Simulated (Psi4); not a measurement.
**C2H4Cl2 (1,2-dichloroethane): PBE0/aug-cc-pVTZ (density fitting, sweep point 2)**

Aim: the vertical ionisation energy of C2H4Cl2 (1,2-dichloroethane) at PBE0/aug-cc-pVTZ (density fitting, sweep point 2), from 2 runs. 

The calculation is run with Psi4 1.11.

**1. The system as given**

C2H4Cl2: 8 atoms, total charge 0, spin state singlet. SMILES: `ClCCCl`. The coordinates come from a PBE0-D4/def2-TZVP relaxation. This is one conformer, not always the lowest.

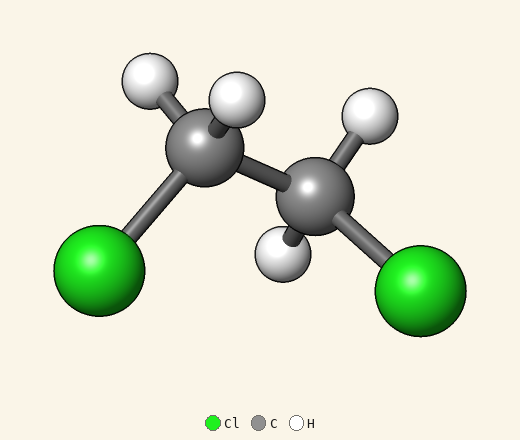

The structure, seen from a chosen angle (chlorine green, carbon grey, hydrogen white).

**2. A single-point energy at PBE0/aug-cc-pVTZ (density fitting, sweep point 2)**

Contents of job.inp:

```
memory 1600 mb

molecule {
  0 1
  Cl    -2.043530     0.146710    -0.469250
  C     -0.462920     0.562090     0.226000
  C      0.627600    -0.371560    -0.222240
  Cl     0.432340    -2.010930     0.432390
  H     -0.226170     1.575680    -0.101920
  H     -0.570340     0.551100     1.309740
  H      1.589520     0.001780     0.133100
  H      0.653500    -0.454880    -1.307840
  symmetry c1
}

set basis aug-cc-pVTZ
set puream true
set scf_type df
set dft_radial_points 99
set dft_spherical_points 590

energy("pbe0")
```

The run is started by

```bash
psi4 -i job.inp -o job.out -n 1
```

job.out:

```text
[...]
  Running in c1 symmetry.
[...]
  Nuclear repulsion =  203.328104676692249
[...]
  Multiplicity = 1
[...]
  Nalpha       = 25
  Nbeta        = 25
[...]
    Number of basis functions: 284
[...]
   @DF-RKS iter   1:  -998.42765406993340    1.11225e-02   2.60097e-03 ADIIS/DIIS
[...]
   @DF-RKS iter   7:  -998.69390244391479   -6.87475e-07   7.20666e-07 DIIS
[...]
    Orbital Energies [Eh]
    ---------------------
    Doubly Occupied:
       1A   -101.733731     2A   -101.733730     3A    -10.303096
       4A    -10.302799     5A     -9.536053     6A     -9.536052
       7A     -7.271520     8A     -7.271519     9A     -7.262730
      10A     -7.262729    11A     -7.262560    12A     -7.262559
      13A     -0.918570    14A     -0.868511    15A     -0.756955
      16A     -0.644455    17A     -0.513758    18A     -0.504552
      19A     -0.461736    20A     -0.421906    21A     -0.414415
      22A     -0.330293    23A     -0.323655    24A     -0.315921
      25A     -0.313531
[...]
  @DF-RKS Final Energy:  -998.69390244391479
   => Energetics <=
    Nuclear Repulsion Energy =            203.3281046766922486
    One-Electron Energy =               -1780.3695655119008734
    Two-Electron Energy =                 630.0663178183940545
    DFT Exchange-Correlation Energy =     -51.7187594271001387
    Empirical Dispersion Energy =           0.0000000000000000
    VV10 Nonlocal Energy =                  0.0000000000000000
    Total Energy =                       -998.6939024439147943
[...]
 Multipole Moments:
 ------------------------------------------------------------------------------------
     Multipole            Electronic (a.u.)      Nuclear  (a.u.)        Total (a.u.)
 ------------------------------------------------------------------------------------
 L = 1.  Multiply by 2.5417464519 to convert [e a0] to [Debye]
 Dipole X            :         -3.1710797            3.8673445            0.6962648
 Dipole Y            :         -3.6691049            4.4746982            0.8055932
 Dipole Z            :         -0.0725353            0.0884654            0.0159301
 Magnitude           :                                                    1.0649032
[...]
```

It took 39 s on 1 thread of Intel Xeon 6975P-C (Granite Rapids), shared host; peak memory 1.4 GiB.

**3. The doublet cation, same level**

Contents of job.dat:

```
memory 1600 mb

molecule {
  1 2
  Cl    -2.043530     0.146710    -0.469250
  C     -0.462920     0.562090     0.226000
  C      0.627600    -0.371560    -0.222240
  Cl     0.432340    -2.010930     0.432390
  H     -0.226170     1.575680    -0.101920
  H     -0.570340     0.551100     1.309740
  H      1.589520     0.001780     0.133100
  H      0.653500    -0.454880    -1.307840
  symmetry c1
}

set {
  reference uks
  puream true
  scf_type df
  dft_radial_points 99
  dft_spherical_points 590
  maxiter 100
}

e, wfn = energy('pbe0/aug-cc-pVTZ', return_wfn=True)
```

The run is started by

```bash
psi4 -n 1 job.dat job.out
```

job.out:

```text
[...]
  Running in c1 symmetry.
[...]
  Nuclear repulsion =  203.328104676692249
[...]
  Multiplicity = 2
[...]
  Nalpha       = 25
  Nbeta        = 24
[...]
    Number of basis functions: 284
[...]
   @DF-UKS iter   1:  -998.04685450473380    3.91922e-01   2.54291e-03 ADIIS/DIIS
[...]
   @DF-UKS iter  13:  -998.30108656938592   -1.66201e-07   1.18566e-07 DIIS
[...]
   @S^2 Observed:                7.544398890E-01
[...]
    Orbital Energies [Eh]
    ---------------------
    Alpha Occupied:
       1A   -102.009769     2A   -102.009768     3A    -10.521145
       4A    -10.520846     5A     -9.808560     6A     -9.808559
       7A     -7.544345     8A     -7.544344     9A     -7.540890
      10A     -7.540889    11A     -7.532307    12A     -7.532306
      13A     -1.163036    14A     -1.125152    15A     -0.992219
      16A     -0.867293    17A     -0.737694    18A     -0.729822
      19A     -0.688014    20A     -0.655510    21A     -0.647615
      22A     -0.579715    23A     -0.578892    24A     -0.572619
      25A     -0.553975
    Alpha Virtual:
[...]
  @DF-UKS Final Energy:  -998.30108656938592
   => Energetics <=
    Nuclear Repulsion Energy =            203.3281046766922486
    One-Electron Energy =               -1768.0168749930439844
    Two-Electron Energy =                 617.8382816773787454
    DFT Exchange-Correlation Energy =     -51.4505979304128473
    Empirical Dispersion Energy =           0.0000000000000000
    VV10 Nonlocal Energy =                  0.0000000000000000
    Total Energy =                       -998.3010865693859159
[...]
 Multipole Moments:
 ------------------------------------------------------------------------------------
     Multipole            Electronic (a.u.)      Nuclear  (a.u.)        Total (a.u.)
 ------------------------------------------------------------------------------------
 L = 1.  Multiply by 2.5417464519 to convert [e a0] to [Debye]
 Dipole X            :         -3.1562144            3.8673445            0.7111301
 Dipole Y            :         -3.6518724            4.4746982            0.8228258
 Dipole Z            :         -0.0721967            0.0884654            0.0162687
 Magnitude           :                                                    1.0876640
[...]
```

Run time: 1.8 min. Hardware: 1 thread of Intel Xeon 6975P-C (Granite Rapids), shared host; peak memory 1.4 GiB.

**4. Summary of results**

At PBE0/aug-cc-pVTZ (density fitting, sweep point 2):

| quantity | value |
| --- | --- |
| singlet C2H4Cl2: total energy | -998.69390 Eh |
| singlet C2H4Cl2: dipole moment | 2.71 D |
| singlet C2H4Cl2: HOMO energy | -8.53 eV |
| singlet C2H4Cl2: LUMO energy | -0.31 eV |
| singlet C2H4Cl2: HOMO–LUMO gap | 8.22 eV |
| doublet cation: total energy | -998.30109 Eh |
| doublet cation: HOMO energy (highest over α and β) | -14.24 eV |
| doublet cation: LUMO energy (lowest over α and β) | -12.86 eV |
| doublet cation: ⟨S²⟩ | 0.754 |
| vertical ionisation energy (to the doublet cation) | 10.689 eV |

In words: The vertical ionisation energy comes to 10.69 eV (1031 kJ/mol). −ε(HOMO) before ionisation, 8.53 eV, is 2.16 eV below this ionisation energy.
